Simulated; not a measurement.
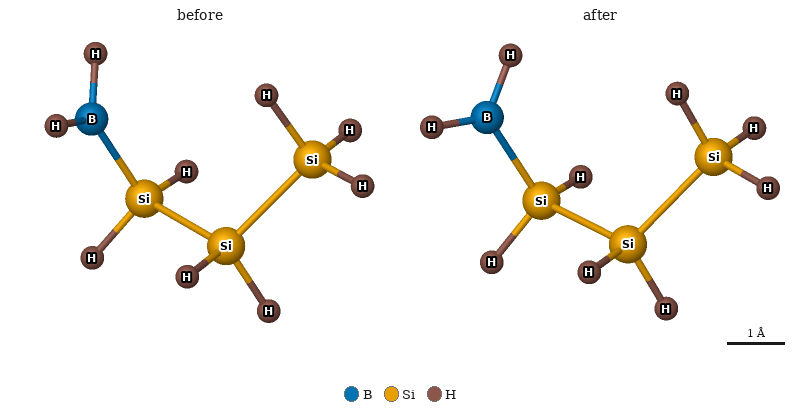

The structure of BSi3H9 before (left) and after (right) a relaxation, at one scale.

Style: ball-and-stick. Shown from a free direction.

The run was meant to prepare an end point of a later path (hydrogen shift) calculation, from a guessed geometry; whether the relaxed structure still is that end point isn't judged here.

Computed with an electronic-structure code, UKS r2SCANh-D4/STO-3G. (collinear spin; force threshold 0.02 eV/Å; at most 50 steps)

What changed between the two?

An H atom moves most after the best rigid fit: 0.59 Å. Largest moves by element: H 0.59 Å, B 0.08 Å, Si 0.07 Å. Some distances before and after: H–Si 1.546 → 1.443 Å, B–Si 1.875 → 1.942 Å, B–H 1.237 → 1.171 Å, H–Si 1.506 → 1.445 Å. Among the angles between lasting bonds that change: Si–Si–H 104.9° → 110.9°, H–Si–H 113.5° → 107.9°, Si–Si–H 106.8° → 109.5°. Among other motions, groups turn about B–Si by about 35°. After 8 accepted moves (10 points after the start) the energy has fallen by 46.9 kJ/mol. The largest force component goes from 3.2 to 0.0092 eV/Å. The line search rejected the trial steps at points 5, 9 of the run, counted from 0. The forces were under the threshold at step 6 (counted from 0), but the run went on from there.

Limits of the set-up: STO-3G is a minimal basis, so the numbers are rough.

Time and hardware: the r2SCANh-D4/STO-3G relaxation behind this (13 atoms in its input) took 74 s of wall time on one thread of Arm Neoverse V2. The command was `dft run input.yaml --threads 1 --pin off --max-ram 2048MiB --backend cpu --events-out ev --progress --plain --runs-dir out`. The host was shared with other jobs. The program was a development build.
